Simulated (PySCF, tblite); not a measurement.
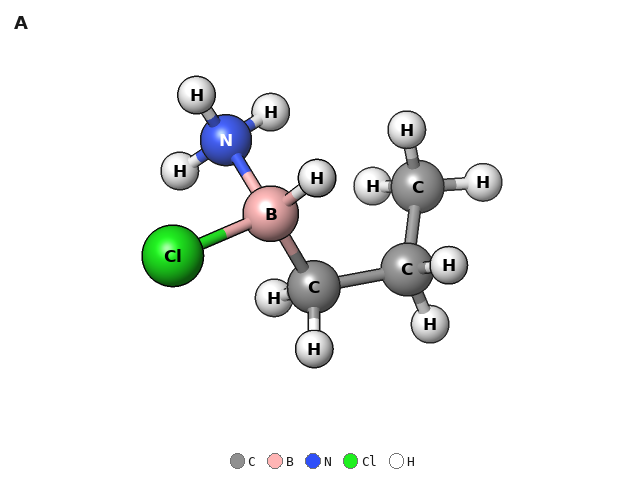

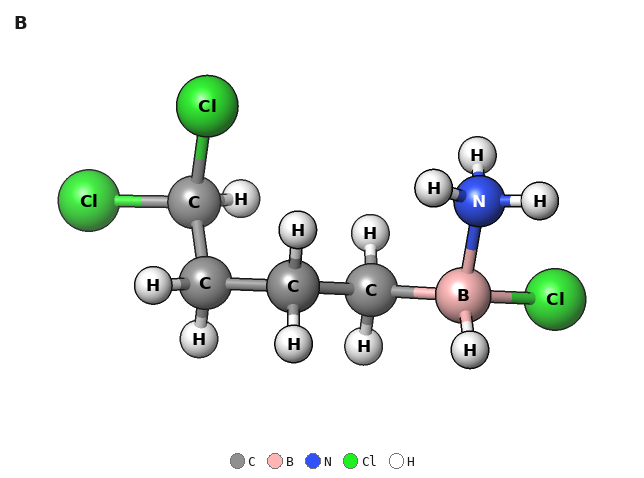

Two related species, optimised with GFN2-xTB; properties computed with PySCF 2.14.0. Both: charge 0, singlet.

### What are A and B?

A is C3H11BClN (CCC[B@@H-]([NH3+])Cl), B is C4H11BCl3N ([NH3+][B@H-](Cl)CCCC(Cl)Cl).

Compare them. With PBE0/pcSseg-1: dipole moment (D), HOMO–LUMO gap (eV), HOMO energy (Kohn–Sham orbital) (eV), shielding of N (ppm), Hirshfeld charge of N (e), IAO charge of N (e). With GFN2-xTB: mean N–B length (Å), mean N–H length (Å).

```tsv
quantity	A	B
dipole moment (D)	5.55	4.48
HOMO–LUMO gap (eV)	7.43	7.41
HOMO energy (Kohn–Sham orbital) (eV)	−7.15	−7.40
shielding of N (ppm)	197.5	204.8
Hirshfeld charge of N (e)	−0.09	−0.08
IAO charge of N (e)	−0.43	−0.43
mean N–B length (Å)	1.639	1.636
mean N–H length (Å)	1.017	1.017
```

Each is one conformer, and GFN2-xTB frequency runs at these geometries show minima.

The geometry is semi-empirical. Around B such bond lengths and angles can be off by a tenth of an ångström or more and by several degrees, and values that hang on the shape move with them.

Wall-clock times with 17 to 20 atoms in the input: PBE0/pcSseg-1 NMR shielding in PySCF (2 runs), 29 to 70 s each. They ran on one thread of Arm Neoverse V1. The hosts were shared, so the times are rough.
